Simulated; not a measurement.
# Run report: ZnO, single-point calculation

The run: single-point calculation of ZnO (slab, 4 atoms in the cell). Method and program: DFT, PBE, dispersion d3bj, plane waves, PAW.

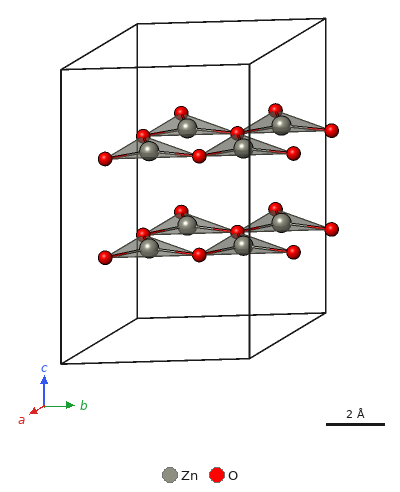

**Figure 1.** The input geometry (polyhedral view of the 2 × 2 repeat of the cell, with the vacuum cut short, seen slightly off an axis; polyhedra are completed across the faces of the cell).

Input file:
```yaml
crystal:
  lattice:
    - [3.2709157663, 0.0, 0.0]
    - [-1.6354578832, 2.8326961472, 0.0]
    - [0.0, 0.0, 32.6]
  atoms:
    - { symbol: Zn, position: [0.3333333333, 0.6666666667, 0.4466164571], spin: 2.0 }
    - { symbol: O, position: [0.6666666667, 0.3333333333, 0.4457982021] }
    - { symbol: Zn, position: [0.3333333333, 0.6666666667, 0.5533835429] }
    - { symbol: O, position: [0.6666666667, 0.3333333333, 0.5542017979] }
  periodic: [true, true, false]
basis:
  ecutwfc: 420
kpoints:
  mp_grid: { grid: [12, 12, 1] }
hamiltonian:
  xc: pbe
  dispersion: d3bj
scf:
  occupations: { method: gaussian, width: 0.02 }
  max_iter: 50
output:
  forces: true
  eigenvalues: true
  stress: true
```

Run on 1 thread of Intel Xeon @ 2.50GHz (Skylake/Cascade Lake), 189 GiB of memory available, shared host.

Command:
```bash
dft run input.yaml --threads 1 --pin off --max-ram 2560MiB --backend cpu --events-out ev --progress --plain --runs-dir out
```

What the program printed:
```
Error: inconsistent input (magnetization.spin_polarized): false but per-atom `spin:`, `per_species`, `initial_magnetization`, `magnetic_field`, or `spin_locking` is set
```

Outcome:

```json
{"quantity": "outcome", "value": "refused by the program"}
```

A setting was made wrong on purpose: a moment without spin polarisation (`magnetization` and `crystal.atoms[0].spin`). The program refused the input: “inconsistent input (magnetization.spin_polarized): false but per-atom `spin:`, `per_species`, `initial_magnetization`, `magnetic_field`, or `spin_locking` is set”

The run behind this (4 atoms in its input) lasted 0.06 s of wall time on one thread of Intel Xeon at 2.5 GHz (Skylake/Cascade Lake). The machine was shared with other jobs. The program was a development build.
